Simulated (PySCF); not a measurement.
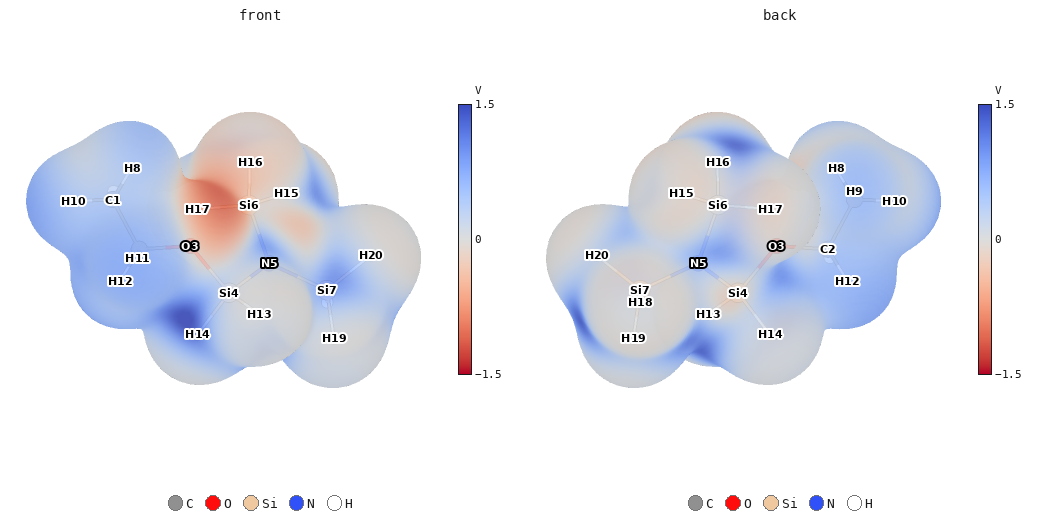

Figure 1: C2H13NOSi3 (SMILES CCO[SiH2]N([SiH3])[SiH3]). The electrostatic potential painted on the density surface at 0.002 e/bohr³, seen from the front and from behind; the colour scale runs from red (negative) to blue (positive).

Geometry: PBE0-D3(BJ)/def2-SVP.

Theory: PySCF 2.14.0, CAM-B3LYP/def2-SVPD, SCF density, gas phase.

```yaml
atoms:
  - { symbol: C, position_ang: [3.0050, 0.5137, -0.9961] }
  - { symbol: C, position_ang: [2.3452, -0.6132, -0.2369] }
  - { symbol: O, position_ang: [0.9556, -0.5823, -0.4592] }
  - { symbol: Si, position_ang: [-0.2593, -1.1364, 0.5297] }
  - { symbol: N, position_ang: [-1.5731, -0.0565, 0.1741] }
  - { symbol: Si, position_ang: [-1.1917, 1.4683, -0.6212] }
  - { symbol: Si, position_ang: [-3.2284, -0.4226, 0.6131] }
  - { symbol: H, position_ang: [2.7931, 0.4266, -2.0720] }
  - { symbol: H, position_ang: [2.6263, 1.4872, -0.6507] }
  - { symbol: H, position_ang: [4.0958, 0.4921, -0.8523] }
  - { symbol: H, position_ang: [2.7513, -1.5857, -0.5715] }
  - { symbol: H, position_ang: [2.5661, -0.5281, 0.8446] }
  - { symbol: H, position_ang: [-0.6477, -2.5455, 0.2279] }
  - { symbol: H, position_ang: [0.2178, -1.0592, 1.9479] }
  - { symbol: H, position_ang: [-2.4612, 2.2622, -0.5933] }
  - { symbol: H, position_ang: [-0.7739, 1.3010, -2.0423] }
  - { symbol: H, position_ang: [-0.1414, 2.2314, 0.1170] }
  - { symbol: H, position_ang: [-3.7703, 0.5658, 1.5943] }
  - { symbol: H, position_ang: [-3.2376, -1.7790, 1.2425] }
  - { symbol: H, position_ang: [-4.1258, -0.4303, -0.5821] }
```

### Describe the electrostatic potential map.

The most negative region (about −1.0 V) lies over O3, the most positive (about +1.3 V) over Si4 and Si7. O3 is a likely acceptor of a hydrogen bond.

### What dipole moment does the calculation give?

Its dipole moment is 1.45 D.

The TDDFT CAM-B3LYP/def2-SVPD run behind this (20 atoms in its input) needed 9.5 min of wall time on one thread of Arm Neoverse N1, with a peak memory of 1.3 GiB. The host was shared, so the time is rough.
